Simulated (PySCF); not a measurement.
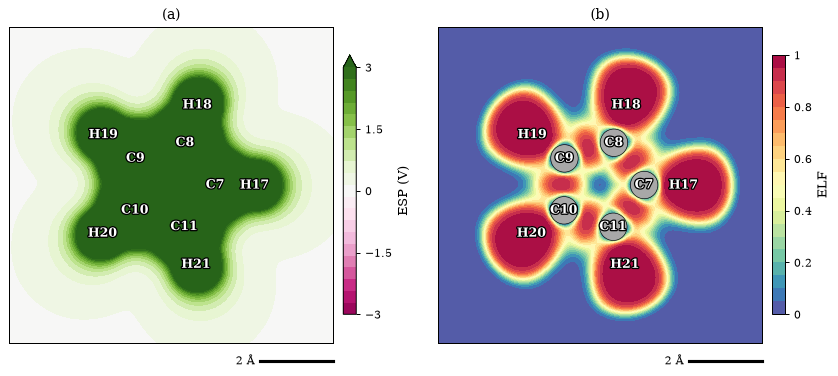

Figure 1: C₁₀H₁₀Fe (ferrocene). (a) molecular electrostatic potential; (b) electron localisation function on the plane of atoms C8, C7 and C11. Grey discs cover the atomic cores in the ELF map.

Geometry: PBE0-D3(BJ)/def2-SVP.

These are results of PySCF, DFT single point, gas phase, functional BHandHLYP, not measurements.

Input file:

```
{"job": {"kind": "sp", "xc": "BHandHLYP", "basis": "ma-def2-SVP", "grid": 2}, "charge": 0, "multiplicity": 1}
Fe     0.000321     0.001711     0.000374
C      1.211434    -0.000304     1.638148
C      0.376095     1.155187     1.635854
C     -0.980919     0.717968     1.634323
C     -0.984428    -0.707779     1.635260
C      0.370408    -1.151654     1.637345
C      1.212814     0.001082    -1.637397
C      0.374985     1.154611    -1.636754
C     -0.980939     0.714428    -1.636074
C     -0.981281    -0.711200    -1.635850
C      0.374426    -1.152037    -1.636375
H      2.300191    -0.003008     1.619510
H      0.715138     2.189793     1.615236
H     -1.860150     1.359983     1.611914
H     -1.866789    -1.345515     1.613711
H      0.704361    -2.187940     1.618152
H      2.301558     0.000811    -1.617774
H      0.711723     2.189982    -1.616711
H     -1.861608     1.354517    -1.614996
H     -1.862252    -1.350867    -1.614579
H      0.710647    -2.187569    -1.616088
```

Launched as:

```sh
OMP_NUM_THREADS=1 python redox_run.py task.json out
```

Question: Read the bonding off the picture.

Answer:
- Atoms in the plane: C and H.
- C–C (1.43 Å): the ELF peaks at about 0.95 between the atoms (localised, covalent bonding).
- C–H (1.09 Å): the ELF climbs to about 1 towards the hydrogen, as it does in any bond to H: a covalent bond by its length.
- The potential has no marked negative region in this plane.

Run time: the PySCF run behind this (21 atoms in its input) took 85 s of wall time on one thread of Intel Xeon Platinum 8488C, with a peak memory of 1.3 GiB. The host was shared with other jobs, which can slow a run.
